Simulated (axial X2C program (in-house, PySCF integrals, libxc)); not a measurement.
## AtAl: relativistic diatomic calculation

System: AtAl, single determinant with M_S = 0 and |Λ| = 0.
Method: PBE0, spin-free X2C-1e, At dyall-cv3z, Al dyall-v3z (cores contracted) (axial X2C program (in-house, PySCF integrals, libxc)).

## Summary

| quantity | value |
| --- | --- |
| outcome | converged |
| bond length rₑ | 2.645 Å |
| ωₑ | 287.5 cm⁻¹ |
| energy at the minimum | −23116.49159 hartree |
| depth below the fragments | 3.62 eV |
| hardware | 1 thread of Arm Neoverse V2, 24 GiB of memory available, shared host |
| wall time | 3.1 s |

## Input file
```
{"zs": [85, 13], "q": 0, "bas": ["dyall-cv3z", "dyall-v3z"], "levels": ["PBE0", "HF", "r2SCAN0"], "cc": true, "r0": 2.73, "thr": -1.0, "nmax": 90, "npts": 10, "nst": 2, "ntry": 6}
```

The line is the task of a batch: nuclear charges, charge, bases, the levels to run, a first guess of the distance and further settings. This report covers PBE0 without spin-orbit coupling. The log is that of the reference distance 2.674 Å.

The run was one of a batch that the task file lists, launched with:
```bash
python <driver script> task.json out
```

## Output
```
spin-free X2C-1e  PBE0
basis functions 197  fitting functions 1127  grid points 5083
iter        total energy     max residual
   1     -23115.877889071     1.75e+01
   2     -23116.490533981     4.53e-03
   3     -23116.490563607     5.80e-03
   4     -23116.491471087     5.36e-04
   5     -23116.491476592     4.04e-04
   6     -23116.491481847     1.27e-04
   7     -23116.491482482     8.94e-06
   8     -23116.491482486     3.97e-06
   9     -23116.491482486     5.07e-07
converged
one-electron -31996.77437299  Coulomb 9101.15254926  exact exchange -108.22589604  xc functional -331.32020926  nuclear repulsion 218.67644655
```

## The points of the curve

| R (Å) | E (hartree) | dipole (D; origin at the first atom, positive when the second is positive) | highest filled (eV) | lowest empty (eV) |
| --- | --- | --- | --- | --- |
| 2.326 | −23116.471412 | −0.24 | −6.16 | −1.57 |
| 2.433 | −23116.483812 | 0.40 | −6.33 | −1.70 |
| 2.514 | −23116.488874 | 0.90 | −6.45 | −1.80 |
| 2.594 | −23116.491218 | 1.40 | −6.55 | −1.89 |
| 2.674 | −23116.491482 | 1.91 | −6.63 | −1.99 |
| 2.768 | −23116.489863 | 2.51 | −6.71 | −2.10 |
| 2.861 | −23116.486697 | 3.11 | −6.76 | −2.22 |
| 2.982 | −23116.481110 | 3.87 | −6.74 | −2.36 |
| 3.129 | −23116.472861 | 4.78 | −6.52 | −2.53 |
| 3.342 | −23116.459674 | 6.06 | −6.24 | −2.76 |

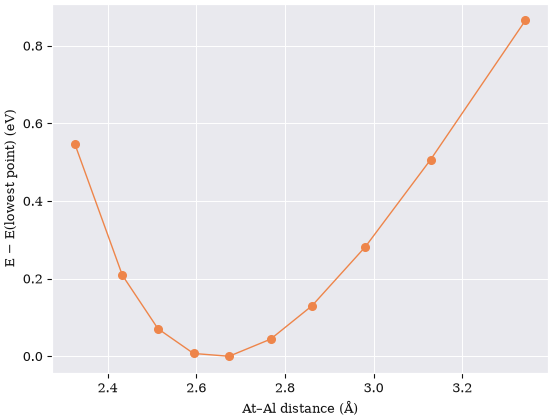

Figure 1. Energy at 10 bond lengths, for one set of occupations held fixed; the line joins the points. A polynomial of degree 6 through 9 points gives rₑ = 2.645 Å, ωₑ = 287.5 cm⁻¹, ωₑxₑ = 0.79 cm⁻¹ and Bₑ = 0.1007 cm⁻¹. The minimum lies 3.62 eV below At + Al, each computed as one determinant at the same level.

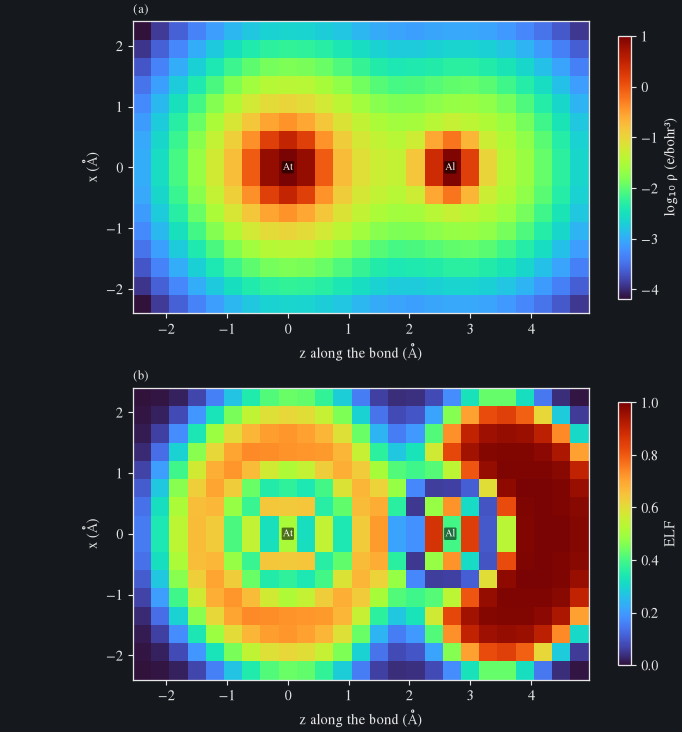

Figure 2. (a) electron density on a logarithmic scale; (b) electron localisation function, in a plane that holds the axis, at 2.67 Å, on points 0.3 Å apart (one half computed, the other mirrored); the structure near the nuclei is finer than these points.

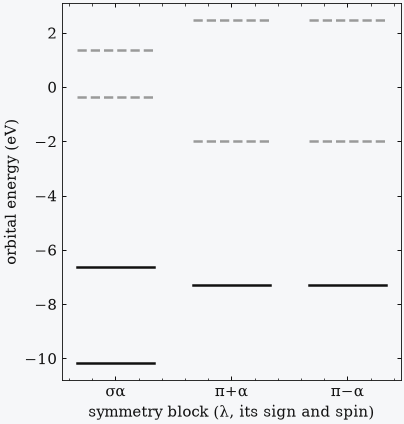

Figure 3. Orbital energies near the frontier at 2.67 Å, filled (solid) and empty (dashed); a label such as π−α means λ = −1 and α spin, and the β levels equal the α ones. The highest filled orbital (σα; 34 % At p, 34 % Al s) lies at −6.63 eV, the lowest empty one (π−α; 89 % Al p, 6 % At p) at −1.99 eV.
